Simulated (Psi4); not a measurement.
**C2H5AlN2: single-point calculation**

System: C2H5AlN2, SMILES C#[C][Al]([NH2])[NH2].
Method: HF/aug-cc-pVDZ, RHF (Psi4 1.11).

The geometry comes from this level: PBE0-D4/def2-TZVP.

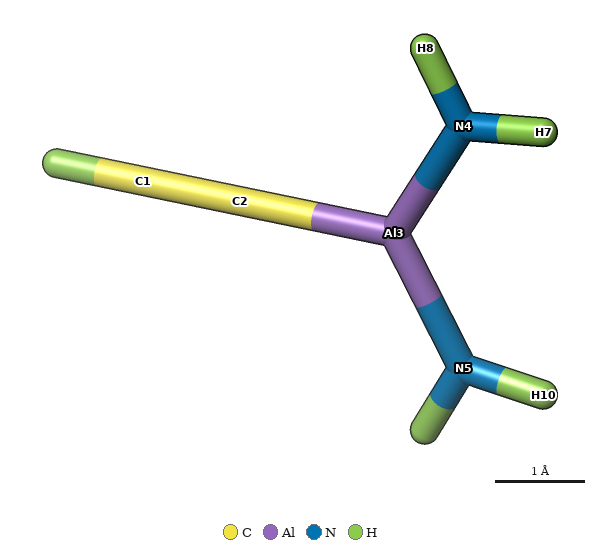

**Figure 1.** The structure as given in the input (stick view, seen at an oblique angle; atoms are numbered from 1 in the order of the input). Sticks mark near contacts. Bond lengths as drawn: Al–C 1.91 Å, Al–N 1.76 Å, C–C 1.21 Å, C–H 1.07 Å and H–N 1.01 Å.

**Input file (c2h5aln2.dat)**
```
memory 1600 MB

molecule {
  C     -2.368100     1.221100     0.873300
  C     -1.345900     0.693600     0.497800
  Al     0.265700    -0.138000    -0.094200
  N      0.247600    -1.861100    -0.467000
  N      1.722400     0.842900    -0.249900
  H     -3.269100     1.686000     1.204200
  H      1.027400    -2.410800    -0.785900
  H     -0.574800    -2.435200    -0.383700
  H      1.750000     1.827100    -0.041300
  H      2.627700     0.523400    -0.550300
  symmetry c1
}

set globals {
  basis aug-cc-pVDZ
  scf_type df
  guess sadno
}

e, wfn = energy('hf', return_wfn=True)
```

Run on 1 thread of Intel Xeon (Sapphire Rapids), 16 GiB of memory available, shared host.

Command:
```bash
psi4 c2h5aln2.dat c2h5aln2.out -n 1
```

**The program's output**
```
Psi4 1.11 release

   => Loading Basis Set <=

    Name: AUG-CC-PVDZ
    Role: ORBITAL
    Keyword: BASIS

         ---------------------------------------------------------
                                   SCF
                              RHF Reference
                        1 Threads,   1525 MiB Core
         ---------------------------------------------------------

  ==> Geometry <==

    Molecular point group: c1
    Full point group: C1

    Geometry (in Angstrom), charge = 0, multiplicity = 1:

       Center              X                  Y                   Z               Mass
    ------------   -----------------  -----------------  -----------------  -----------------
         C           -2.270041620575     1.171363692226     0.833891426632    12.000000000000
         C           -1.247841620575     0.643863692226     0.458391426632    12.000000000000
         AL           0.363758379425    -0.187736307774    -0.133608573368    26.981538530000
         N            0.345658379425    -1.910836307774    -0.506408573368    14.003074004430
         N            1.820458379425     0.793163692226    -0.289308573368    14.003074004430
         H           -3.171041620575     1.636263692226     1.164791426632     1.007825032230
         H            1.125458379425    -2.460536307774    -0.825308573368     1.007825032230
         H           -0.476741620575    -2.484936307774    -0.423108573368     1.007825032230
         H            1.848058379425     1.777363692226    -0.080708573368     1.007825032230
         H            2.725758379425     0.473663692226    -0.589708573368     1.007825032230

  Running in c1 symmetry.

  Rotational constants: A =      0.19986  B =      0.08879  C =      0.06148 [cm^-1]
  Rotational constants: A =   5991.78562  B =   2661.82395  C =   1843.05501 [MHz]
  Nuclear repulsion =  183.107231259528220

  Charge       = 0
  Multiplicity = 1
  Electrons    = 44
  Nalpha       = 22
  Nbeta        = 22

  ==> Algorithm <==

  SCF Algorithm Type is DF.
  DIIS enabled.
  MOM disabled.
  Fractional occupation disabled.
  Guess Type is SADNO.
  Energy threshold   = 1.00e-06
  Density threshold  = 1.00e-06
  Integral threshold = 1.00e-12

  ==> Primary Basis <==

  Basis Set: AUG-CC-PVDZ
    Blend: AUG-CC-PVDZ
    Number of shells: 72
    Number of basis functions: 164
    Number of Cartesian functions: 174
    Spherical Harmonics?: true
    Max angular momentum: 2

   => Loading Basis Set <=

    Name: (AUG-CC-PVDZ AUX)
    Role: JKFIT
    Keyword: DF_BASIS_SCF

  ==> Integral Setup <==

  DFHelper Memory: AOs need 0.133 GiB; user supplied 1.118 GiB.
  SCF_SUBTYPE=INCORE selected. In-core MEM_DF algorithm will be used.
  Using in-core AOs.

  ==> MemDFJK: Density-Fitted J/K Matrices <==

    J tasked:                   Yes
    K tasked:                   Yes
    wK tasked:                   No
    Memory [MiB]:              1144
    Algorithm:                 Core
    Schwarz Cutoff:           1E-12
    Mask sparsity (%):       1.0187
    Fitting Condition:        1E-10

   => Auxiliary Basis Set <=

  Basis Set: (AUG-CC-PVDZ AUX)
    Blend: AUG-CC-PVDZ-JKFIT
    Number of shells: 212
    Number of basis functions: 632
    Number of Cartesian functions: 729
    Spherical Harmonics?: true
    Max angular momentum: 3

  Minimum eigenvalue in the overlap matrix is 9.1177956589E-06.
  Reciprocal condition number of the overlap matrix is 9.1039551821E-07.
    Using symmetric orthogonalization.

  ==> Pre-Iterations <==

   -------------------------------------------------------
    Irrep   Nso     Nmo     Nalpha   Nbeta   Ndocc  Nsocc
   -------------------------------------------------------
     A        164     164      22      22      22       0
   -------------------------------------------------------
    Total     164     164      22      22      22       0
   -------------------------------------------------------

  ==> Iterations <==

                           Total Energy        Delta E     RMS |[F,P]|

   @DF-RHF iter   1:  -428.04563802300356   -4.28046e+02   1.05185e-02 DIIS/ADIIS
   @DF-RHF iter   2:  -429.38836497731324   -1.34273e+00   2.92917e-03 DIIS/ADIIS
   @DF-RHF iter   3:  -429.50346763666653   -1.15103e-01   1.23434e-03 DIIS/ADIIS
   @DF-RHF iter   4:  -429.52325066057188   -1.97830e-02   2.40565e-04 DIIS/ADIIS
   @DF-RHF iter   5:  -429.52435795253660   -1.10729e-03   1.19166e-04 DIIS/ADIIS
   @DF-RHF iter   6:  -429.52457023432072   -2.12282e-04   2.54045e-05 DIIS
   @DF-RHF iter   7:  -429.52458097650327   -1.07422e-05   7.87323e-06 DIIS
   @DF-RHF iter   8:  -429.52458290552613   -1.92902e-06   2.06247e-06 DIIS
   @DF-RHF iter   9:  -429.52458323141559   -3.25889e-07   1.00762e-06 DIIS
   @DF-RHF iter  10:  -429.52458335056912   -1.19154e-07   3.51969e-07 DIIS
  Energy and wave function converged.

  ==> Post-Iterations <==

    Orbital Energies [Eh]
    ---------------------

    Doubly Occupied:

       1A    -58.466532     2A    -15.529268     3A    -15.529260
       4A    -11.238444     5A    -11.209312     6A     -4.883482
       7A     -3.198622     8A     -3.198013     9A     -3.197914
      10A     -1.113408    11A     -1.102282    12A     -1.011460
      13A     -0.729154    14A     -0.644695    15A     -0.633376
      16A     -0.627291    17A     -0.540798    18A     -0.532071
      19A     -0.418299    20A     -0.393306    21A     -0.388841
      22A     -0.384502

    Virtual:

      23A      0.029520    24A      0.032471    25A      0.038299
      26A      0.039304    27A      0.052012    28A      0.071505
      29A      0.072218    30A      0.088248    31A      0.092704
      32A      0.097693    33A      0.123353    34A      0.137108
      35A      0.138791    36A      0.149588    37A      0.152891
      38A      0.170006    39A      0.183245    40A      0.185077
      41A      0.186651    42A      0.193318    43A      0.203167
      44A      0.204804    45A      0.215209    46A      0.221414
      47A      0.222535    48A      0.225913    49A      0.236055
      50A      0.247641    51A      0.268878    52A      0.273499
      53A      0.288221    54A      0.310579    55A      0.314582
      56A      0.339732    57A      0.345255    58A      0.370997
      59A      0.373300    60A      0.417351    61A      0.423208
      62A      0.445149    63A      0.448448    64A      0.468088
      65A      0.468399    66A      0.472884    67A      0.481414
      68A      0.481542    69A      0.482329    70A      0.486744
      71A      0.500341    72A      0.518760    73A      0.522518
      74A      0.534071    75A      0.534503    76A      0.540067
      77A      0.562092    78A      0.567027    79A      0.589489
      80A      0.613257    81A      0.615923    82A      0.619287
      83A      0.648803    84A      0.669640    85A      0.698615
      86A      0.703030    87A      0.724346    88A      0.727052
      89A      0.744718    90A      0.776621    91A      0.806491
      92A      0.827062    93A      0.828138    94A      0.842827
      95A      0.878033    96A      0.881375    97A      0.887196
      98A      0.908564    99A      0.920135   100A      0.928513
     101A      0.962168   102A      0.968213   103A      0.984671
     104A      1.024314   105A      1.066180   106A      1.093283
     107A      1.112751   108A      1.133085   109A      1.152706
     110A      1.243562   111A      1.295658   112A      1.318075
     113A      1.340239   114A      1.344115   115A      1.382997
     116A      1.390179   117A      1.412510   118A      1.430730
     119A      1.496767   120A      1.624304   121A      1.632857
     122A      1.654399   123A      1.710834   124A      1.737570
     125A      1.742153   126A      1.795963   127A      1.937187
     128A      1.951883   129A      2.002357   130A      2.009982
     131A      2.026128   132A      2.043855   133A      2.050050
     134A      2.074252   135A      2.133033   136A      2.211356
     137A      2.219233   138A      2.277831   139A      2.307857
     140A      2.346691   141A      2.419816   142A      2.431328
     143A      2.481124   144A      2.528674   145A      2.560094
     146A      2.584932   147A      2.588256   148A      2.590575
     149A      2.609826   150A      2.630358   151A      2.695733
     152A      2.706821   153A      2.726227   154A      2.754588
     155A      2.793213   156A      2.803432   157A      2.852902
     158A      3.027573   159A      3.075967   160A      3.327586
     161A      3.356490   162A      3.555206   163A      3.590808
     164A      3.968221

    Final Occupation by Irrep:
              A
    DOCC [    22 ]
    NA   [    22 ]
    NB   [    22 ]

  @DF-RHF Final Energy:  -429.52458335056912

   => Energetics <=

    Nuclear Repulsion Energy =            183.1072312595282199
    One-Electron Energy =                -955.3229960760345421
    Two-Electron Energy =                 342.6911814659371771
    Total Energy =                       -429.5245833505691166

Computation Completed

Properties will be evaluated at   0.000000,   0.000000,   0.000000 [a0]

Properties computed using the SCF density matrix

 Multipole Moments:

 ------------------------------------------------------------------------------------
     Multipole            Electronic (a.u.)      Nuclear  (a.u.)        Total (a.u.)
 ------------------------------------------------------------------------------------

 L = 1.  Multiply by 2.5417464519 to convert [e a0] to [Debye]
 Dipole X            :         -1.3534135            1.5795629            0.2261494
 Dipole Y            :          0.6979510           -0.8146563           -0.1167053
 Dipole Z            :          0.4974032           -0.5806698           -0.0832666
 Magnitude           :                                                    0.2677630

 ------------------------------------------------------------------------------------

	total time  =          2 seconds =       0.03 minutes

    Psi4 run time: 0:00:02.05
```

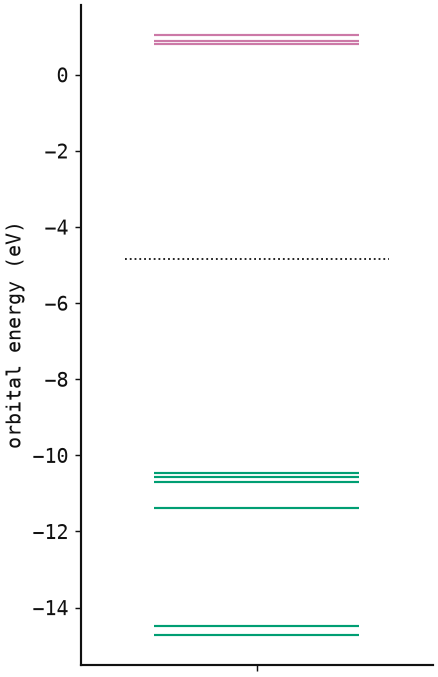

**Figure 2.** Orbital energies near the frontier; the dotted line parts filled from empty levels, and levels within 0.02 eV of each other stand side by side. Highest filled −10.46 eV, lowest empty 0.80 eV, 11.26 eV apart.

**Key numbers**

```json
{"quantity": "outcome", "value": "converged"}
{"quantity": "total energy", "value": "−429.524583 hartree"}
{"quantity": "basis functions", "value": "164"}
{"quantity": "HOMO", "value": "−10.46 eV"}
{"quantity": "LUMO", "value": "0.80 eV"}
{"quantity": "dipole moment", "value": "0.68 D"}
{"quantity": "wall time", "value": "2.9 s"}
{"quantity": "peak memory", "value": "0.39 GiB"}
```
